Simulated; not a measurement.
GeH3···H2O (doublet)

Input file:

```
crystal:
  periodic: [false, false, false]
  atoms:
    - { symbol: Ge, position_ang: [0.004637, 0.007684, -0.306506] }
    - { symbol: H, position_ang: [0.038226, 0.062472, 2.449704] }
    - { symbol: H, position_ang: [1.465131, -0.000375, -0.766681] }
    - { symbol: H, position_ang: [-0.73162, 1.268459, -0.768422] }
    - { symbol: H, position_ang: [-0.73028, -1.265059, -0.743214] }
    - { symbol: O, position_ang: [-0.026224, -0.042604, 3.410894] }
    - { symbol: H, position_ang: [-0.532672, -0.831677, 3.532726] }
magnetization:
  spin_polarized: true
  initial_magnetization: 1
basis:
  gaussian: { orbitals: def2-SVP }
hamiltonian:
  xc: hf
relax:
  f_tol: 0.03
  max_steps: 50
output:
  orbitals: {}
```

Command:

```sh
dft run input.yaml --threads 1 --pin off --max-ram 2048MiB --backend cpu --events-out ev --progress --plain --runs-dir out
```

The fields are those of the run's last geometry, not of the input's.

The calculation used UHF/def2-SVP.

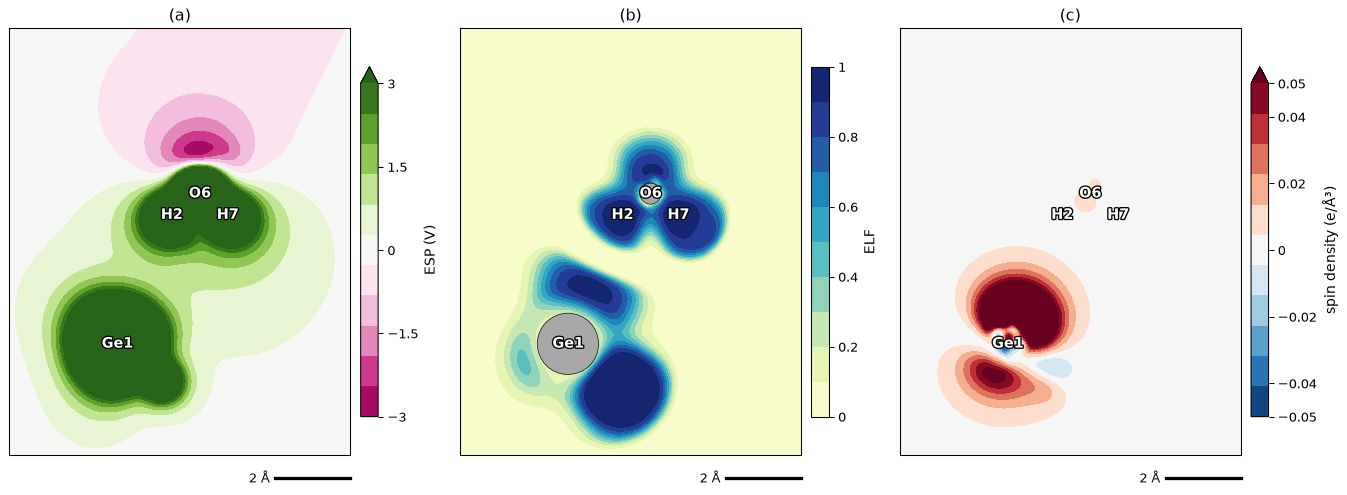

Figure 1. (a) electrostatic potential; (b) ELF; (c) spin density (α minus β) on the plane of atoms H2, O6 and H7. Grey discs cover the atomic cores in the ELF map.

Q: What does the map show?

A: Atoms in the plane: Ge, H and O. Ge1···H2 (3.76 Å): the ELF dips to about 0 between them; a non-bonded, intermolecular contact. O–H (0.95 Å): the ELF climbs to about 1 towards the hydrogen, as it does in any bond to H; a covalent bond by its length. The ELF also peaks beside O6, away from the bonds: non-bonding electrons, paired or unpaired. The unpaired spin (1 electron) lies mostly on Ge1 (about 0.9), in electrons by Hirshfeld's partition. Outside the dense part of the complex the potential is most negative (−2.8 V) near O6.

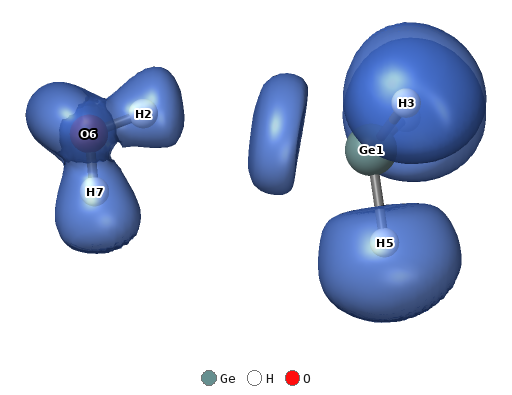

Figure 2. Isosurface of the ELF at 0.75 (blue), seen across its widest extent. Only the valence region is drawn (cores and ρ < 0.01 e/Å³ removed).

Q: What do the ELF domains correspond to?

A: The ELF exceeds this value in three regions around hydrogen nuclei, one lobe on Ge, pointing away from the bonds (non-bonding electrons) and one joined region spread over several atoms (H, O), in which their bonds and any lone pairs are merged.

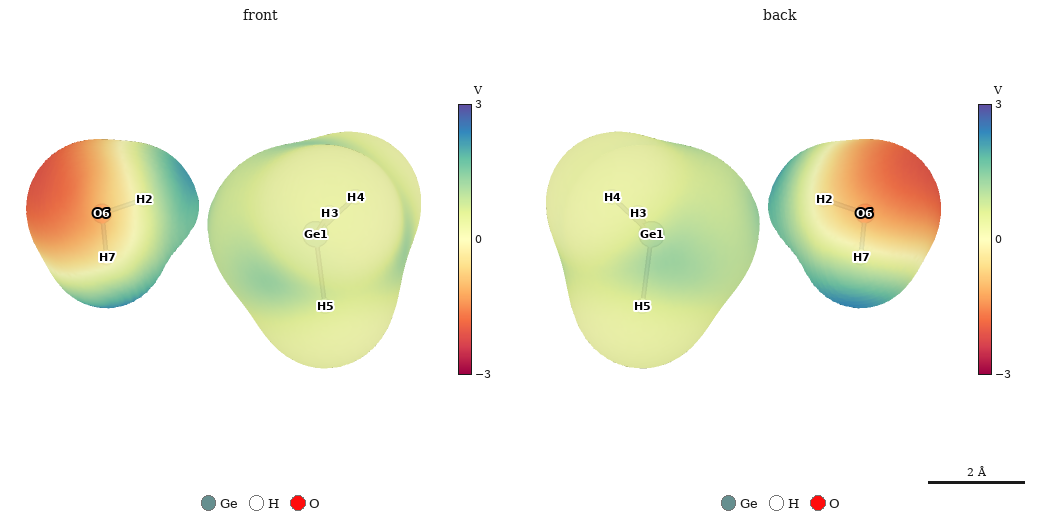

Figure 3. The molecular electrostatic potential painted on the density surface at 0.002 e/bohr³, seen from the front and from behind; the colour scale runs from red (negative) to blue (positive).

Q: Describe the electrostatic potential map.

A: The most negative region (about −2.1 V) lies over O6, the most positive (about +2.3 V) over H7. O6 is a likely acceptor of a hydrogen bond.

The run behind this (7 atoms in its input) needed 13 s on one thread of AMD EPYC 7R43 (Zen 3), with a peak memory of 0.16 GiB. The host was shared, so the time is rough. The program was a development build.
